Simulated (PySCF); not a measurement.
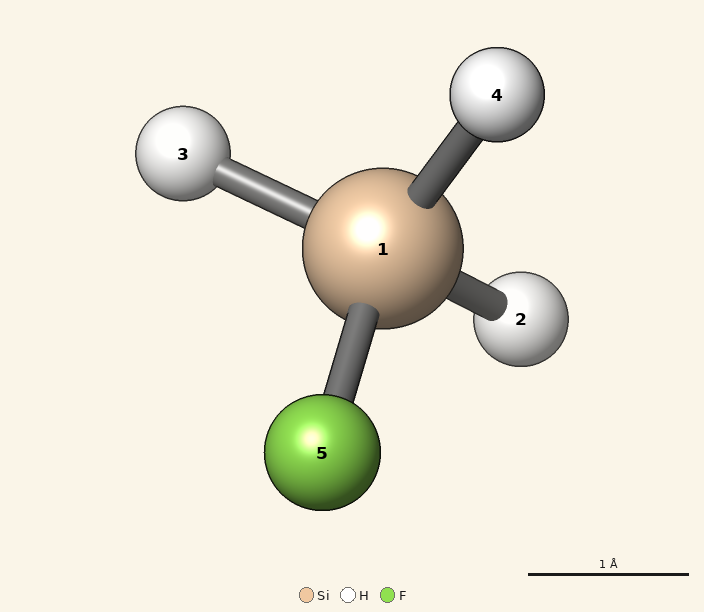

Orthographic view with a scale bar. The geometry was computed by an optimisation with PBE0-D4/def2-TZVP. No frequency run is at hand to confirm it as a minimum.

Give an XYZ file in the frame of the picture: x to the right, y up, z towards the viewer, origin at the mean of the atomic positions.

```xyz
5
FH3Si
Si   0.01   0.03  -0.02
H    0.88  -0.41  -1.14
H   -1.24   0.63  -0.54
H    0.73   1.00   0.84
F   -0.37  -1.25   0.86
```

The PBE0-D4/def2-TZVP relaxation behind this (5 atoms in its input) took 12 s of wall time on 4 threads of Arm Neoverse N1. The host was shared, so the time is rough.
